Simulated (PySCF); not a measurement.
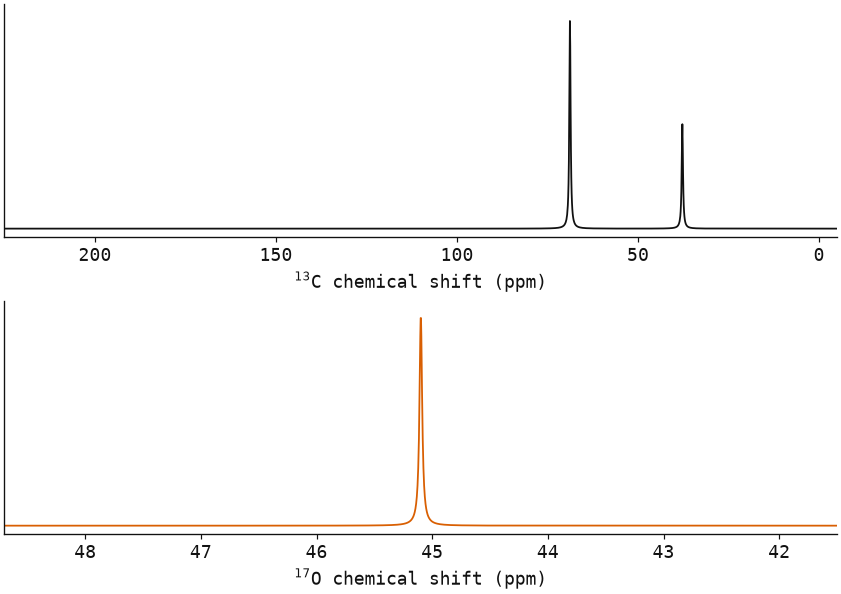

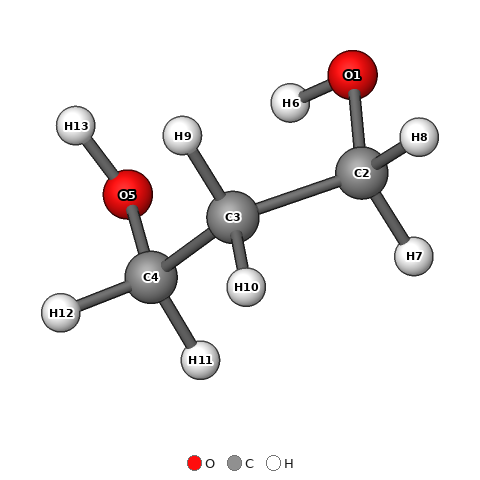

Spectrum and numbered structure of C₃H₈O₂ (1,3‐propanediol), SMILES OCCCO. GIAO shifts, PBE0/pcSseg-1 (IEF-PCM acetone), PySCF 2.14.0, at a PBE0-D3(BJ)/def2-SVP geometry (no frequency check), against TMS for ¹³C and H₂O for ¹⁷O computed at the same level (¹⁷O: a single water molecule, while the usual scale starts at liquid water and gives values some tens of ppm lower). fully decoupled, line heights follow the number of nuclei, widths are arbitrary (no quadrupolar broadening); values of one conformer, averaged over nuclei that symmetry or rotation about single bonds exchange, these motions taken as fast; other conformers aren't averaged in.

Question: Assign the ¹³C signals to the numbered atoms.

Answer:
```tsv
δ (ppm)	nuclei	atoms
68.8	2	C2, C4
37.8	1	C3
```

Question: Where does the ¹⁷O line lie?

Answer: At 45.1 ppm (O1 and O5).

The PBE0/pcSseg-1 NMR shielding run behind this (13 atoms in its input) needed 16 s of wall time on one thread of Arm Neoverse N1, with a peak memory of 0.67 GiB. The host was shared, so the time is rough.
